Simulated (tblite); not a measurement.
## C2H10O2SSi2: geometry relaxation (part 1 of 2)

The run: geometry relaxation of C2H10O2SSi2. Method and program: GFN2-xTB geometry optimisation, gas phase (tblite 0.8.0).

It belongs to a series of runs on one base structure; here: C replaced by Si.

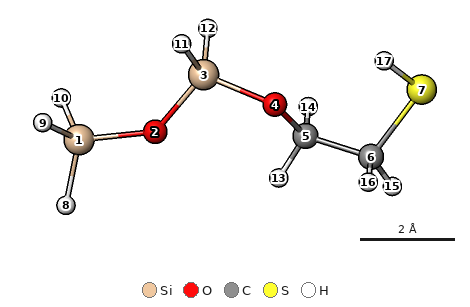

Fig. 1: The starting structure (ball-and-stick view, seen at a tilt; atoms are numbered from 1 in the order of the input). Bond lengths as drawn: C–C 1.54 Å, C–H 1.08 to 1.09 Å, C–O 1.43 Å, C–S 1.82 Å, H–S 1.34 Å, H–Si 1.47 to 1.48 Å and O–Si 1.65 to 1.67 Å.

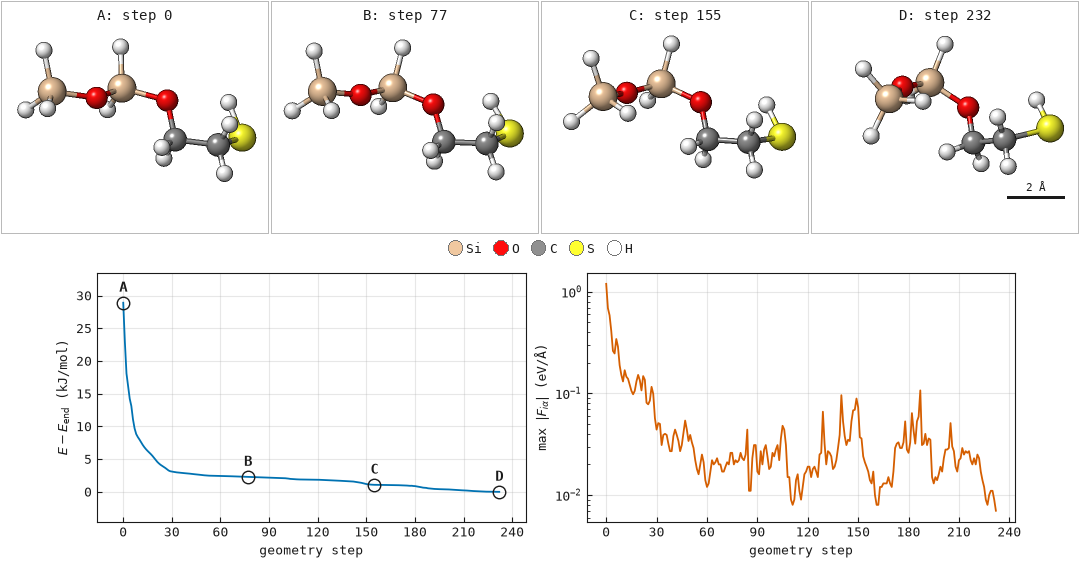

Fig. 2: Frames of the relaxation (ball-and-stick view, seen at a tilt) above the curves, on which the letters mark them (steps are counted from 0).

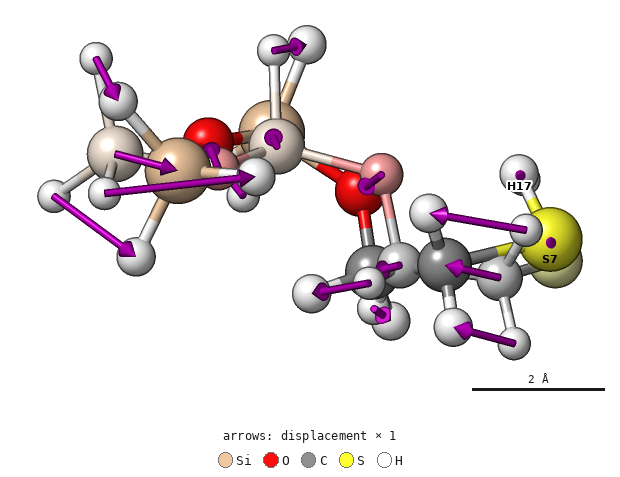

Fig. 3: Start (faint) and end (solid) with the displacements as pink arrows, at true length (ball-and-stick view, seen at a tilt). The two geometries are laid on each other by the best rigid fit. The atom that moves furthest after the best rigid fit is H8 (2.33 Å). Largest moves by element: H 2.33 Å, S 1.32 Å, Si 1.01 Å, C 0.97 Å, O 0.89 Å. Among the contacts that change: Si3–O4 1.674 → 1.622 Å, Si1–O2 1.665 → 1.618 Å, O4–C5 1.432 → 1.397 Å, Si3–H11 1.479 → 1.451 Å. Among the angles that change: Si1–O2–Si3 137.3° → 158.3°, Si3–O4–C5 117.7° → 129.6°, H11–Si3–H12 110.0° → 118.2°. The energy falls by 28.9 kJ/mol in 232 geometry steps. The largest force component goes from 1.2 to 0.007 eV/Å. (Atoms are counted from 1 in the order of the input.)

The input that produced these results follows, with the program's output.

Input
```
{"job": {"kind": "relax", "xc": "GFN2-xTB", "basis": "xTB"}, "charge": 0, "multiplicity": 1}
Si     3.449900     0.397600    -0.420000
O      1.792100     0.358100    -0.273200
Si     0.664700     0.817500     0.836100
O     -0.865900     0.563400     0.208200
C     -1.229600    -0.778200    -0.136400
C     -2.684500    -0.797900    -0.626600
S     -3.833400    -0.424300     0.731300
H      3.839500    -0.237100    -1.692500
H      3.910600     1.805300    -0.408400
H      4.061900    -0.334200     0.712400
H      0.811400     2.258700     1.136500
H      0.811200     0.025600     2.074700
H     -0.594600    -1.115300    -0.959200
H     -1.091900    -1.464600     0.700000
H     -2.933700    -1.773000    -1.027600
H     -2.835800    -0.044300    -1.392100
H     -3.278900     0.754900     1.063500
```

The first line tells a small driver script what to run in tblite; the rest is the geometry in Å.

Command:
```bash
OMP_NUM_THREADS=1 python <driver script> task.json out
```

Output
```
step      E/eV     max force
  0    -663.14743    1.462
  1    -663.20926    0.852
  2    -663.25950    0.630
  3    -663.28005    0.493
  4    -663.29946    0.350
  5    -663.31109    0.378
  6    -663.33204    0.383
  7    -663.34651    0.337
  8    -663.35550    0.211
  9    -663.36022    0.154
 10    -663.36408    0.151
 11    -663.36831    0.169
 12    -663.37256    0.165
 13    -663.37623    0.159
 14    -663.37938    0.158
 15    -663.38215    0.138
 16    -663.38465    0.116
 17    -663.38719    0.117
 18    -663.39000    0.155
 19    -663.39321    0.198
 20    -663.39657    0.162
 21    -663.39953    0.123
 22    -663.40201    0.151
 23    -663.40416    0.139
 24    -663.40586    0.085
 25    -663.40743    0.095
 26    -663.40928    0.100
 27    -663.41137    0.121
 28    -663.41324    0.113
 29    -663.41439    0.072
 30    -663.41494    0.055
 31    -663.41535    0.057
 32    -663.41581    0.055
 33    -663.41619    0.040
 34    -663.41648    0.047
 35    -663.41672    0.046
 36    -663.41698    0.043
 37    -663.41725    0.036
 38    -663.41751    0.031
 39    -663.41772    0.029
 40    -663.41794    0.046
 41    -663.41823    0.050
 42    -663.41856    0.045
 43    -663.41888    0.038
 44    -663.41913    0.036
 45    -663.41935    0.036
 46    -663.41961    0.047
 47    -663.41994    0.055
 48    -663.42028    0.044
 49    -663.42058    0.037
 50    -663.42083    0.040
 51    -663.42106    0.035
 52    -663.42126    0.036
 53    -663.42141    0.031
 54    -663.42150    0.019
 55    -663.42157    0.018
 56    -663.42164    0.020
 57    -663.42173    0.027
 58    -663.42182    0.024
 59    -663.42188    0.017
 60    -663.42192    0.015
 61    -663.42196    0.016
 62    -663.42201    0.022
 63    -663.42208    0.024
 64    -663.42215    0.020
 65    -663.42223    0.021
 66    -663.42231    0.024
 67    -663.42240    0.026
 68    -663.42249    0.025
 69    -663.42258    0.020
 70    -663.42264    0.020
 71    -663.42271    0.024
 72    -663.42279    0.027
 73    -663.42289    0.028
 74    -663.42300    0.030
 75    -663.42312    0.032
 76    -663.42324    0.029
 77    -663.42335    0.023
 78    -663.42346    0.022
 79    -663.42354    0.023
 80    -663.42362    0.027
 81    -663.42372    0.028
 82    -663.42384    0.026
 83    -663.42395    0.027
 84    -663.42395    0.045
 85    -663.42407    0.013
 86    -663.42410    0.012
 87    -663.42419    0.024
 88    -663.42426    0.033
 89    -663.42441    0.033
 90    -663.42451    0.025
 91    -663.42457    0.024
 92    -663.42460    0.030
 93    -663.42467    0.022
 94    -663.42482    0.030
 95    -663.42494    0.035
 96    -663.42508    0.029
 97    -663.42517    0.028
 98    -663.42528    0.029
 99    -663.42540    0.033
100    -663.42549    0.027
101    -663.42573    0.037
102    -663.42608    0.039
103    -663.42651    0.026
104    -663.42672    0.037
105    -663.42686    0.052
106    -663.42704    0.055
107    -663.42722    0.040
108    -663.42737    0.018
109    -663.42744    0.019
110    -663.42747    0.012
111    -663.42749    0.010
112    -663.42752    0.012
113    -663.42755    0.019
114    -663.42759    0.020
115    -663.42763    0.012
116    -663.42766    0.010
117    -663.42768    0.014
118    -663.42770    0.020
119    -663.42775    0.021
120    -663.42784    0.021
121    -663.42794    0.022
122    -663.42805    0.017
123    -663.42814    0.025
124    -663.42822    0.022
125    -663.42829    0.020
126    -663.42837    0.020
127    -663.42847    0.035
128    -663.42860    0.042
129    -663.42870    0.079
130    -663.42887    0.039
131    -663.42902    0.025
132    -663.42918    0.033
133    -663.42931    0.034
134    -663.42952    0.031
135    -663.42967    0.022
136    -663.42978    0.022
137    -663.42988    0.025
138    -663.43002    0.039
139    -663.43020    0.042
140    -663.43032    0.101
141    -663.43051    0.056
142    -663.43072    0.042
143    -663.43114    0.034
144    -663.43150    0.041
145    -663.43192    0.048
146    -663.43229    0.058
147    -663.43279    0.068
148    -663.43347    0.078
149    -663.43399    0.101
150    -663.43469    0.088
151    -663.43519    0.043
152    -663.43546    0.051
153    -663.43562    0.029
154    -663.43581    0.022
155    -663.43590    0.026
156    -663.43596    0.018
157    -663.43601    0.016
158    -663.43606    0.015
159    -663.43609    0.018
160    -663.43611    0.013
161    -663.43614    0.011
162    -663.43617    0.011
163    -663.43620    0.013
164    -663.43623    0.015
165    -663.43627    0.018
166    -663.43631    0.017
167    -663.43636    0.019
168    -663.43642    0.021
169    -663.43648    0.017
170    -663.43655    0.016
171    -663.43663    0.025
172    -663.43669    0.032
173    -663.43676    0.035
174    -663.43691    0.038
175    -663.43707    0.037
176    -663.43730    0.037
177    -663.43749    0.035
178    -663.43740    0.057
179    -663.43780    0.031
180    -663.43794    0.029
181    -663.43837    0.041
182    -663.43865    0.070
183    -663.43917    0.049
184    -663.43982    0.053
185    -663.44037    0.074
186    -663.44063    0.065
187    -663.44079    0.146
188    -663.44140    0.034
189    -663.44168    0.044
190    -663.44206    0.054
191    -663.44225    0.037
192    -663.44243    0.040
193    -663.44260    0.040
194    -663.44275    0.021
195    -663.44280    0.016
196    -663.44286    0.018
197    -663.44292    0.018
198    -663.44298    0.019
199    -663.44304    0.022
200    -663.44313    0.021
201    -663.44327    0.029
202    -663.44345    0.034
203    -663.44363    0.034
204    -663.44383    0.036
205    -663.44400    0.052
206    -663.44418    0.037
207    -663.44435    0.039
208    -663.44449    0.032
209    -663.44461    0.022
210    -663.44471    0.027
211    -663.44484    0.025
212    -663.44498    0.030
213    -663.44521    0.028
214    -663.44549    0.036
215    -663.44562    0.037
216    -663.44577    0.035
217    -663.44591    0.030
218    -663.44610    0.025
219    -663.44629    0.028
220    -663.44645    0.024
221    -663.44655    0.030
222    -663.44663    0.026
223    -663.44669    0.019
224    -663.44675    0.017
225    -663.44680    0.015
226    -663.44684    0.011
227    -663.44686    0.011
228    -663.44688    0.014
229    -663.44691    0.016
230    -663.44695    0.016
231    -663.44699    0.013
232    -663.44702    0.009
```

Trajectory as extended XYZ (Å, eV, eV/Å), 13 of the 233 frames kept, from step=0 to step=232
```
17
Properties=species:S:1:pos:R:3:forces:R:3 step=0 energy=-663.14743
Si    3.4499    0.3976   -0.4200   -0.2150   0.0790   0.1000
O     1.7921    0.3581   -0.2732    0.5350   0.1610   0.4640
Si    0.6647    0.8175    0.8361   -0.4910   0.1710  -0.3310
O    -0.8659    0.5634    0.2082    1.1970  -0.7090   0.4490
C    -1.2296   -0.7782   -0.1364   -0.3480   0.7020  -0.4610
C    -2.6845   -0.7979   -0.6266    0.5420   0.2530   0.2900
S    -3.8334   -0.4243    0.7313   -0.0500   0.1650   0.1870
H     3.8395   -0.2371   -1.6925   -0.3810   0.0620   0.1970
H     3.9106    1.8053   -0.4084   -0.2260  -0.2950   0.0370
H     4.0619   -0.3342    0.7124   -0.2510   0.1510  -0.2040
H     0.8114    2.2587    1.1365   -0.2890  -0.5040  -0.3120
H     0.8112    0.0256    2.0747    0.0410   0.0270  -0.3430
H    -0.5946   -1.1153   -0.9592    0.1180  -0.0300  -0.0580
H    -1.0919   -1.4646    0.7000   -0.0650   0.1150   0.1610
H    -2.9337   -1.7730   -1.0276   -0.1090  -0.1550   0.0950
H    -2.8358   -0.0443   -1.3921    0.0550   0.1120  -0.1370
H    -3.2789    0.7549    1.0635   -0.0650  -0.3040  -0.1310
17
Properties=species:S:1:pos:R:3:forces:R:3 step=19 energy=-663.39321
Si    3.4697    0.4070   -0.3862    0.0220   0.0020  -0.0280
O     1.8636    0.3966   -0.1386    0.0400   0.0510   0.0340
Si    0.6569    0.8091    0.8638    0.1520  -0.0070   0.1270
O    -0.7732    0.4613    0.1996    0.0670   0.0610   0.0120
C    -1.2048   -0.8130   -0.1761   -0.0440  -0.0150   0.0140
C    -2.6496   -0.7486   -0.6326   -0.1310  -0.0400  -0.0290
S    -3.7923   -0.3859    0.7468    0.0150  -0.0530  -0.0470
H     3.5957   -0.2559   -1.6804    0.0060   0.0020   0.0090
H     3.9231    1.7967   -0.3888   -0.0170   0.0030  -0.0250
H     4.1270   -0.3210    0.7009   -0.0370  -0.0170  -0.0280
H     0.5432    2.2472    0.9986   -0.0220  -0.0070  -0.0040
H     0.9105    0.0253    2.0756   -0.0780   0.0870  -0.0220
H    -0.5796   -1.1853   -0.9996   -0.0290  -0.0230   0.0700
H    -1.1096   -1.4918    0.6818   -0.0300  -0.0560  -0.1200
H    -2.9625   -1.7144   -1.0241   -0.0340  -0.0340   0.0020
H    -2.7898    0.0146   -1.3986    0.0540   0.0140   0.0430
H    -3.2351    0.7702    1.0849    0.0660   0.0330  -0.0070
17
Properties=species:S:1:pos:R:3:forces:R:3 step=39 energy=-663.41772
Si    3.4846    0.4204   -0.3933    0.0080  -0.0110  -0.0190
O     1.9094    0.4678   -0.0096    0.0180   0.0010   0.0100
Si    0.6357    0.8239    0.9253    0.0020   0.0160  -0.0220
O    -0.7447    0.3786    0.2143   -0.0040   0.0060   0.0010
C    -1.2126   -0.8736   -0.1942    0.0050   0.0030   0.0150
C    -2.6564   -0.7428   -0.6532    0.0180  -0.0080  -0.0180
S    -3.7646   -0.3374    0.7384    0.0110   0.0160  -0.0170
H     3.5197   -0.2468   -1.6926   -0.0230  -0.0070   0.0020
H     3.9813    1.7935   -0.4593   -0.0170  -0.0030   0.0170
H     4.1732   -0.3477    0.6437    0.0020   0.0090  -0.0060
H     0.4242    2.2589    0.9716    0.0000  -0.0140   0.0080
H     0.8630    0.1343    2.1917   -0.0190  -0.0050   0.0020
H    -0.5953   -1.2488   -1.0210   -0.0120   0.0170  -0.0020
H    -1.1504   -1.5898    0.6329    0.0100  -0.0050   0.0270
H    -3.0210   -1.6839   -1.0593    0.0050  -0.0210  -0.0050
H    -2.7454    0.0432   -1.4022   -0.0190   0.0110  -0.0020
H    -3.1078    0.7623    1.0936    0.0150  -0.0050   0.0080
```

The GFN2-xTB geometry optimisation behind this (17 atoms in its input) took 3 s on one thread of Arm Neoverse N1, with a peak memory of 0.18 GiB. The host was shared with other jobs.
